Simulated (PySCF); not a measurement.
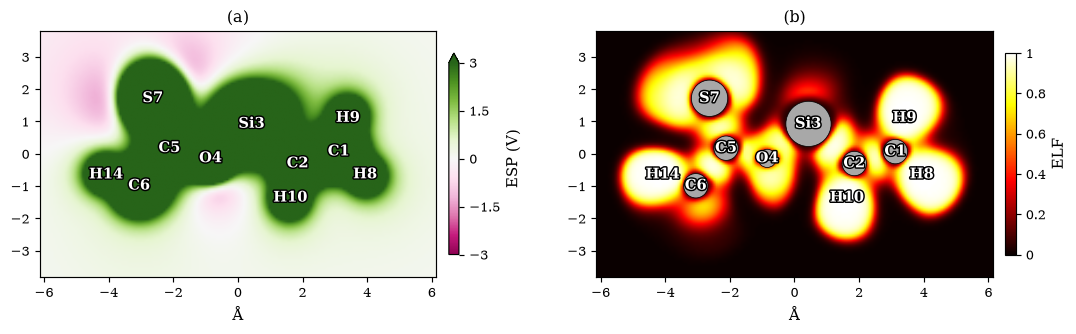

Figure. C$_{4}$H$_{8}$OSSi. (a) electrostatic potential; (b) ELF on the plane of atoms C2, C1 and H8. Grey discs cover the atomic cores in the ELF map.

Geometry: GFN2-xTB.

Level of theory: PySCF, CAM-B3LYP/def2-SVPD, SCF density, gas phase.

Input

```
{"job": {"kind": "uv", "xc": "CAM-B3LYP", "basis": "def2-SVPD", "nstates": 8, "ntriplets": 3}, "charge": 0, "multiplicity": 1}
C     -3.333664    -0.284417     0.072273
C     -2.033333    -0.467178     0.231736
Si    -0.744706     0.682839    -0.497271
O      0.631554    -0.064517     0.065839
C      1.865294     0.323727    -0.145216
C      2.911663    -0.539334     0.477711
S      2.220657     1.645963    -1.023926
H     -4.073516    -0.948592     0.492338
H     -3.717553     0.548997    -0.492950
H     -1.697738    -1.321728     0.807143
H     -0.799414     2.038763     0.042098
H     -0.716737     0.679782    -1.957947
H      2.739305    -0.608388     1.551852
H      3.899309    -0.131028     0.287544
H      2.844463    -1.546899     0.066865
```

Command:

```sh
OMP_NUM_THREADS=1 python probes_run.py task.json out
```

### What do the fields say about this system?

- The plane passes through C, Si, O, S and H nuclei.
- C–O (1.31 Å): the ELF peaks at about 0.90 between the atoms: a polar covalent bond.
- C–C (1.32 Å): the ELF peaks at about 0.95 between the atoms: a short, multiple covalent bond.
- C–S (1.63 Å): the ELF peaks at about 0.90 between the atoms; a covalent bond.
- Si–O (1.66 Å): the ELF peaks at about 0.90 between the atoms; a shared but strongly polarised pair.
- C–Si (1.87 Å): the ELF peaks at about 1 between the atoms; a shared electron pair.
- The ELF also peaks beside O4 and S7, away from the bonds: lone-pair regions.
- Outside the dense part of the molecule the potential is most negative (−1.2 V) near S7.

The TDDFT CAM-B3LYP/def2-SVPD run behind this (15 atoms in its input) took 2.4 min of wall time on one thread of Intel Xeon at 2.5 GHz, with a peak memory of 1 GiB. The host was shared with other jobs.
